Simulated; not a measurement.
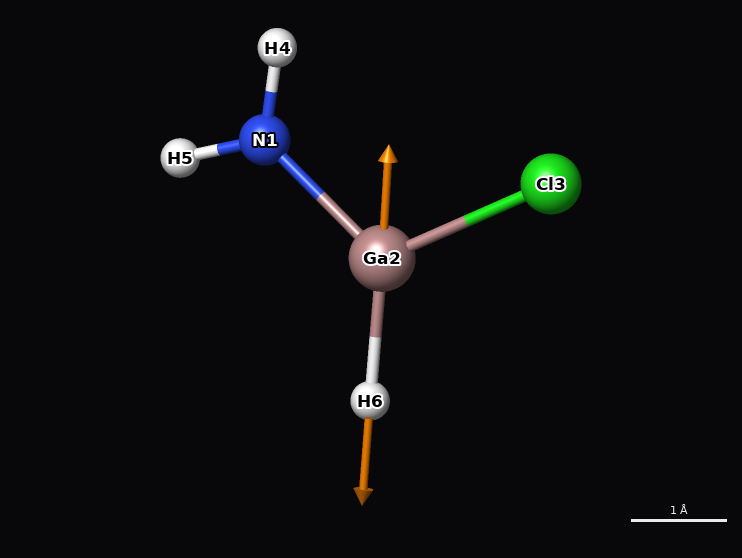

Arrows show the forces on the atoms, 10 Å of arrow for 1 eV/Å; forces under a tenth of the largest aren't drawn. Level of theory: PBE0-D4/def2-TZVP.

Which bond do the forces act along most?

Answer. Ga2–H6, now 1.540 Å: the forces push its atoms apart, so a first step downhill lengthens it.

List the force components in the frame of the picture (x right, y up, z towards the viewer), in eV/Å.

| atom | Fx | Fy | Fz |
| --- | --- | --- | --- |
| N1 | 0.00 | 0.00 | 0.00 |
| Ga2 | 0.01 | 0.09 | 0.02 |
| Cl3 | 0.00 | 0.00 | 0.00 |
| H4 | 0.00 | 0.00 | 0.00 |
| H5 | 0.00 | 0.00 | 0.00 |
| H6 | −0.01 | −0.09 | −0.02 |

Cost: the run behind this (6 atoms in its input) took 1.9 s (wall time) on 2 threads (processor not recorded). The program was a development build.
